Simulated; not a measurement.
# Emission and its phonon sideband

A model of a colour centre with displaced harmonic modes; the modes are chosen for illustration and stand for no material. The left panel shows three vibrations and how strongly an electronic transition excites each, the right one the spectrum that follows at 77 K. The transition without any vibration lies at 7.700 eV (dashed).

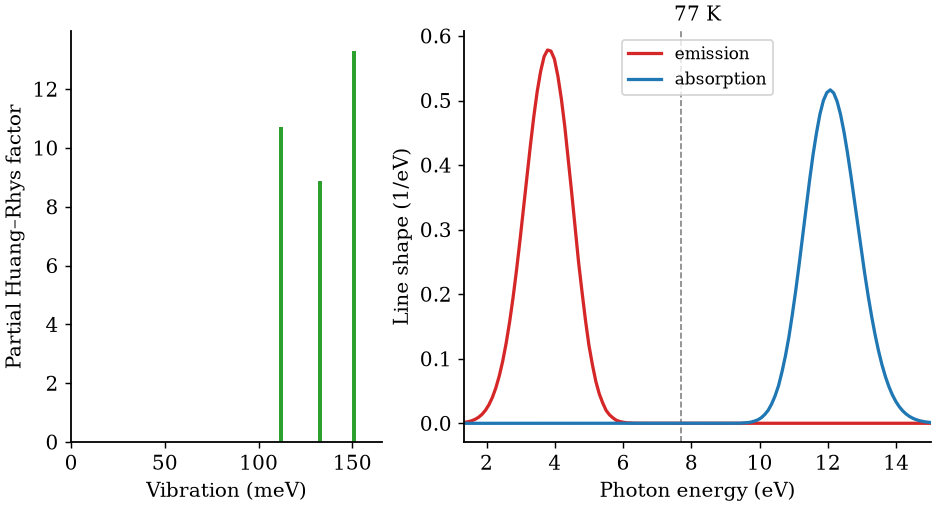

The Huang–Rhys factors add up to 32.87, the mean number of quanta that the transition leaves behind at low temperature. The mode at 150.7 meV carries the largest part of the relaxation energy, which is 4.38 eV in all. At absolute zero the zero-phonon line has a share exp(−32.87) = 5.3 × 10⁻¹⁵ of the line shape, before the factor of the photon energy that emission and absorption add, so the spectrum is all sideband. Emission peaks at 3.787 eV and absorption at 12.069 eV, on either side of the zero-phonon line.

Unless a measurement is named, the values are calculated.

Run time: 2.3 s on 1 thread of Arm Neoverse N1, shared host (sum-sidebands (post-processing)).
